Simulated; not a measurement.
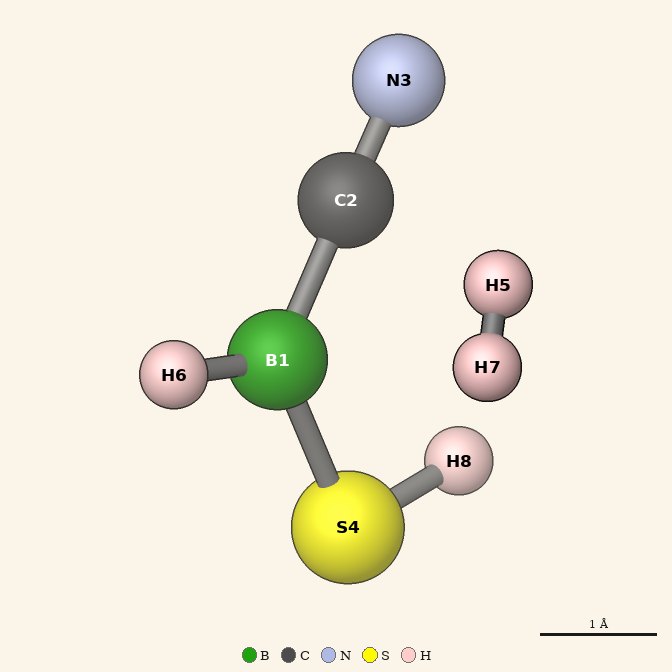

Orthographic view. Distant atoms are faded towards the background colour. The computed structure is the end point of a PBE0-D4/def2-TZVP optimisation. No frequency run is at hand to confirm it as a minimum.

List the bonded neighbours of every atom.

B1: C2, S4, H6
C2: B1, N3
N3: C2
S4: B1, H8
H5: H7
H6: B1
H7: H5
H8: S4

Timing: the PBE0-D4/def2-TZVP run behind this (8 atoms in its input) took 55 s on 2 threads of Arm Neoverse V2. The host was shared, so the time is rough. The program was a development build.
